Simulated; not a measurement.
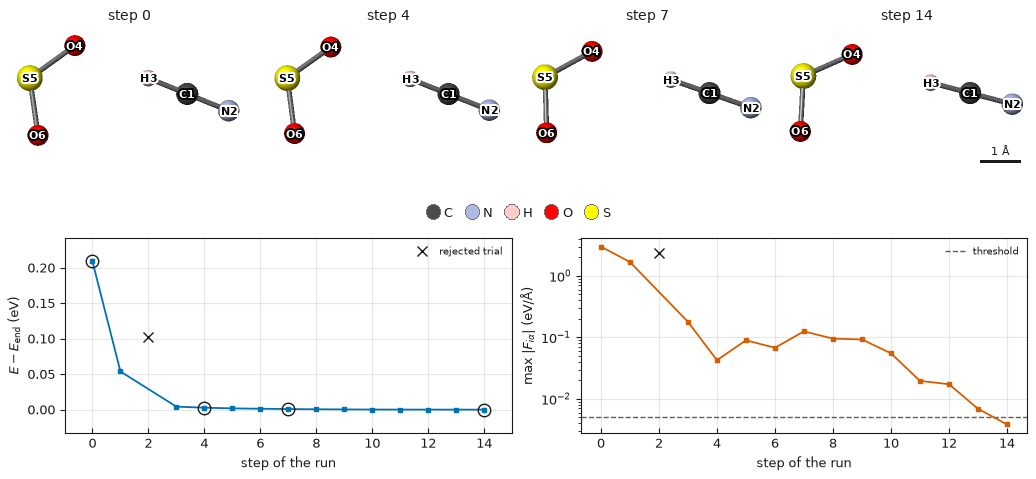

Frames of a relaxation of CHNO₂S, marked on the history of the run. Style: ball-and-stick. Shown at a tilt.

All numbers below come from RKS PBE0-D4/def2-TZVP.

Input file:
```yaml
crystal:
  periodic: [false, false, false]
  atoms:
    - {symbol: C, position_ang: [0.033582, -0.251519, -1.828604]}
    - {symbol: N, position_ang: [-0.026188, -0.767300, -2.874640]}
    - {symbol: H, position_ang: [0.089354, 0.231684, -0.848359]}
    - {symbol: O, position_ang: [0.217905, 1.211251, 0.998585]}
    - {symbol: S, position_ang: [-0.003812, 0.511517, 2.293898]}
    - {symbol: O, position_ang: [-0.310741, -0.935733, 2.259019]}
basis:
  gaussian: {orbitals: def2-TZVP}
hamiltonian: {xc: pbe0, dispersion: d4}
relax: {f_tol: 0.005, max_steps: 200}
```

Launched with:
```bash
dft run in.yaml --threads 4 --pin off --events-out ev --progress --plain --max-ram 9574MiB
```

**Describe the path.**

O6 moves most after the best rigid fit: 0.40 Å. Largest moves by element: O 0.40 Å, N 0.25 Å, H 0.18 Å, C 0.16 Å, S 0.10 Å. Some distances before and after: O4–S5 1.489 → 1.435 Å, S5–O6 1.480 → 1.429 Å, C1–N2 1.168 → 1.146 Å, C1–H3 1.094 → 1.073 Å. After 13 accepted moves (14 points after the start) the energy has fallen by 0.209 eV. Largest force component: 3 eV/Å at the start, 0.0038 eV/Å at the end. The line search rejected the trial step at point 2 of the run, counted from 0. From step 0 to 4: O4 moves most (0.09 Å), energy −0.206 eV. From step 4 to 7: O6 moves most (0.19 Å), energy −0.002 eV. From step 7 to 14: O6 moves most (0.14 Å), energy −0.001 eV.

Run time: the PBE0-D4/def2-TZVP relaxation behind this (6 atoms in its input) took 11 s of wall time on 4 threads of AMD EPYC 9R45. The host was shared with other jobs. The program was a development build.
